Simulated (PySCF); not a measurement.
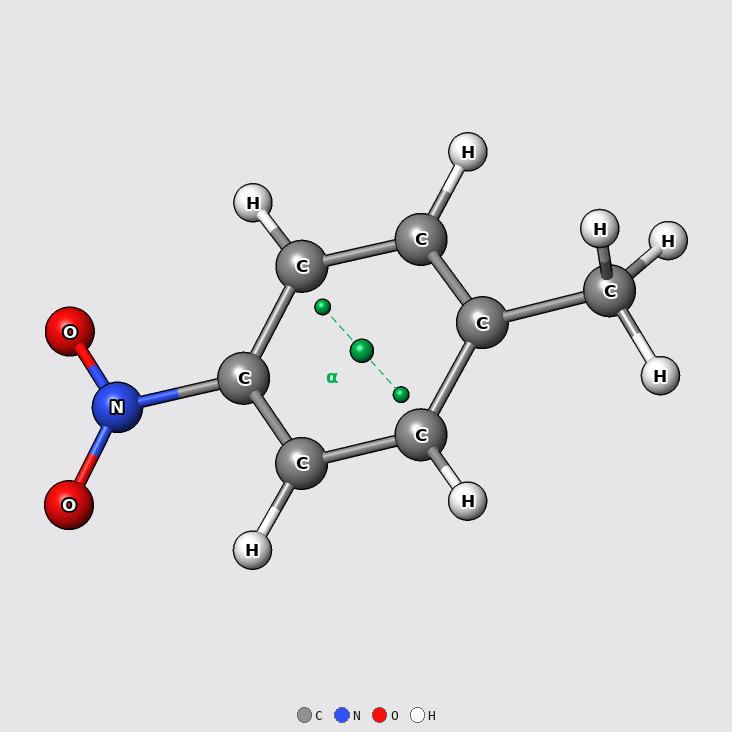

The small points mark where nucleus-independent chemical shifts (NICS) were computed: at the centre of each lettered ring and 1 Å above and below it. The geometry was computed by an optimisation with PBE0-D3(BJ)/def2-SVP. No frequency run is at hand to confirm it as a minimum. Properties computed with GIAO PBE0/pcSseg-1 NMR shielding, non-relativistic, IEF-PCM acetonitrile (PySCF 2.14.0).

Give NICS(0), NICS(1) and the out-of-plane component NICS(1)zz for each ring (means of the two sides).

| ring | members | NICS(0) | NICS(1) | NICS(1)zz |
| --- | --- | --- | --- | --- |
| α | C6 | −8.8 | −11.0 | −26.1 |

Values in ppm.

Question: What do the values say about the ring currents?

Answer: Ring α: diatropic, as in an aromatic ring. NICS is one index among several.

The PBE0/pcSseg-1 NMR shielding run behind this (17 atoms in its input) took 34 s of wall time on one thread of Arm Neoverse V1, with a peak memory of 1.4 GiB. The host was shared with other jobs, which can slow a run.
